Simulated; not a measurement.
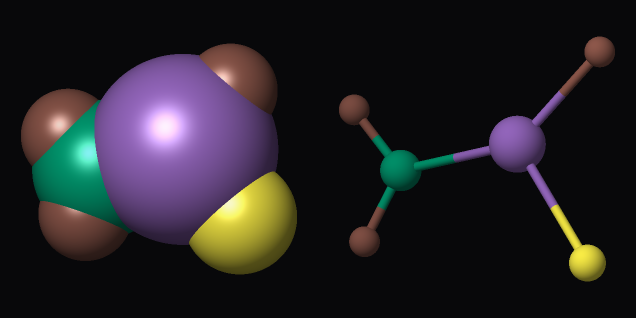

The picture comes from a calculation with the program.

Both panels show the same species. Colours: carbon teal, indium purple, fluorine yellow, hydrogen brown.

State: charge −1, singlet.

### Count the atoms of each element.

CH3FIn(-), 6 atoms: 1 carbon, 3 hydrogen, 1 fluorine and 1 indium.

### How many bonds of each kind are drawn?

2 C–H, 1 C–In, 1 F–In, 1 In–H. Sticks follow a distance rule.

The PBE0-D4/def2-TZVPD run behind this (6 atoms in its input) took 71 s of wall time on 2 threads of Arm Neoverse V2. The host was shared with other jobs. The program was a development build.
